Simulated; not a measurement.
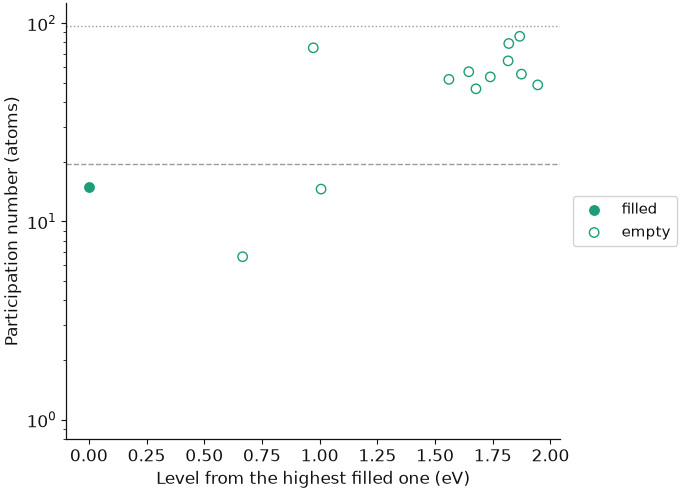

Levels near the gap of a 97-atom cell against the number of atoms over which each spreads (dotted: all atoms; dashed: a fifth of them). Host CaF₂ with interstitial Ca. System: F₆₄Ca₃₃ (defect cell), 97 atoms in the cell. DFT, HSE06, PAW, plane waves, one k point, (0.25, 0.25, 0.25), 420 eV cutoff.

3 of the 13 levels shown spread over less than a fifth of the cell: 0.00 eV (filled, over about 15 atoms, mostly Ca), 0.67 eV (empty, over about 7 atoms, mostly Ca) and 1.01 eV (empty, over about 15 atoms, mostly Ca). The lowest empty level lies 0.67 eV above the highest filled one.

One k point in a finite cell, so levels carry errors of tenths of an eV.

Time and hardware: the HSE06 single point behind this (97 atoms in its input) took 68 s (wall time) on one NVIDIA H100 GPU, with 4 threads of AMD EPYC 7R13. The host was shared, so the time is rough. The program was a development build.
